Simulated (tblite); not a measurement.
CH2F3Si (charge +1): frequency calculation

CH2F3Si, charge +1, SMILES FC[Si](F)=[F+], computed with GFN2-xTB harmonic vibrations, gas phase (tblite 0.8.0).

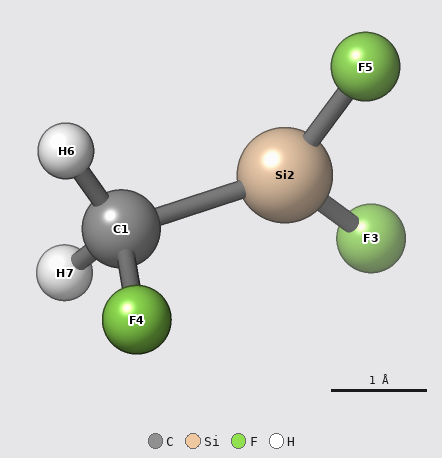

**Figure 1.** The input geometry (ball-and-stick view, seen at a tilt; atoms are numbered from 1 in the order of the input).

### Input file
```
{"job": {"kind": "ir", "xc": "GFN2-xTB", "basis": "xTB"}, "charge": 1, "multiplicity": 1}
C      0.576138     0.611617    -0.198746
Si    -0.949229    -0.469649     0.151773
F     -1.869721    -1.177237    -0.881829
F      0.149579     1.883501    -0.452746
F     -1.616834    -0.694853     1.537444
H      1.261412     0.673527     0.669666
H      1.143662     0.281869    -1.090807
```

The first line tells a small driver script what to run in tblite; the rest is the geometry in Å.

Launch command:
```bash
OMP_NUM_THREADS=1 python <driver script> task.json out
```

### Log
```
mode    cm-1     km/mol
  1     -35.3     17.25
  2     114.6      3.65
  3     144.9     17.53
  4     230.8     76.30
  5     369.1     63.02
  6     654.9     13.37
  7     770.5     16.71
  8    1006.9    158.37
  9    1023.6     66.36
 10    1054.7    237.00
 11    1132.5     19.46
 12    1217.8     18.64
 13    1311.9     31.93
 14    2803.8     35.43
 15    2812.6     57.27
ZPE 87.828  H(298)-E 106.794  G(298)-E 7.115 kJ/mol  S 334.33 J/(mol K)
```

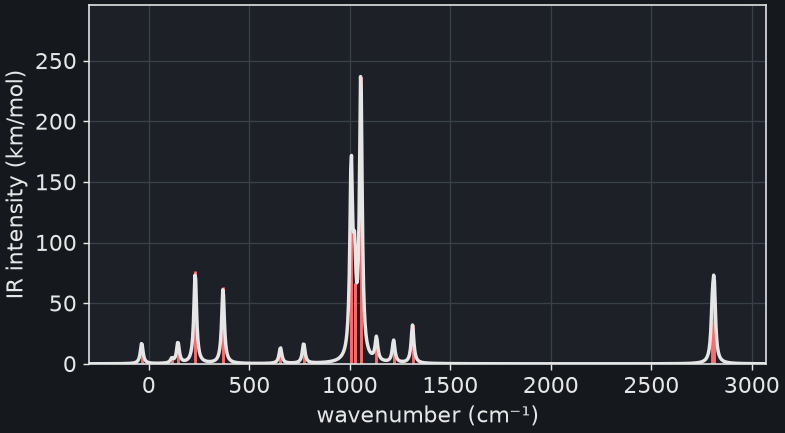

**Figure 2.** Harmonic infrared spectrum, unscaled: sticks (degenerate modes added up, dark ones marked on the axis) with a Lorentzian envelope of 16 cm⁻¹ full width, scaled to the tallest stick; imaginary modes are drawn at negative wavenumbers. 15 modes from 35i to 2813 cm⁻¹, 1 imaginary beyond 8i (35i cm⁻¹): not a clean minimum; so soft a mode can be a shallow saddle, an incomplete relaxation or noise of the force constants. The strongest line is at 1055 cm⁻¹ (237 km/mol). All modes, in cm⁻¹ (km/mol): 35i (17.2), 115 (3.6), 145 (17.5), 231 (76), 369 (63), 655 (13.4), 770 (16.7), 1007 (158), 1024 (66), 1055 (237), 1132 (19.5), 1218 (18.6), 1312 (32), 2804 (35), 2813 (57).

### Results in brief

```tsv
quantity	value
outcome	converged
total energy	−508.1224 eV
zero-point energy	20.9910 kcal/mol
hardware	1 CPU thread, shared host
peak memory	0.46 GiB
```

Run time: the GFN2-xTB harmonic vibrations run behind this (7 atoms in its input) took 0.23 s on one thread of Arm Neoverse N1. The machine was shared with other jobs, which can slow a run.
